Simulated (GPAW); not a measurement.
# Transmission: CO in line between two carbon chains

The transmission of CO in line between two carbon chains, at zero bias (PBE in GPAW, DZP basis). The grey steps count the channels that the perfect lead has open at each energy, the most that could pass. The atoms stand where they were built, without relaxation. Both spins are treated alike.

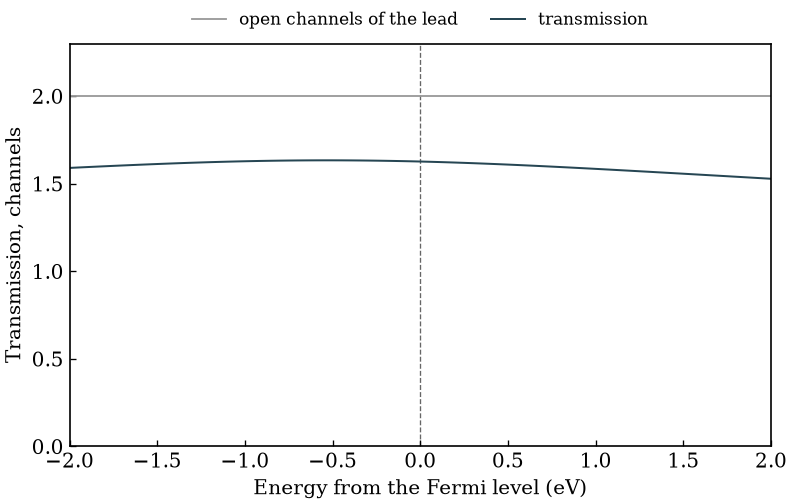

At the Fermi level the lead offers two channels for each spin, of which 1.63 get through. That makes a conductance of 1.63 G₀ (G₀ = 2e²/h). The leads are straight, evenly spaced chains, which a free chain of such atoms needn't be.

Values given without a source come from calculations.

Run time: 55 s on 1 thread of Arm Neoverse N1, shared host (GPAW, transmission, PBE, LCAO, C13O, 14 atoms, k-mesh 1×1×4, basis dzp, transverse mesh 1×1).
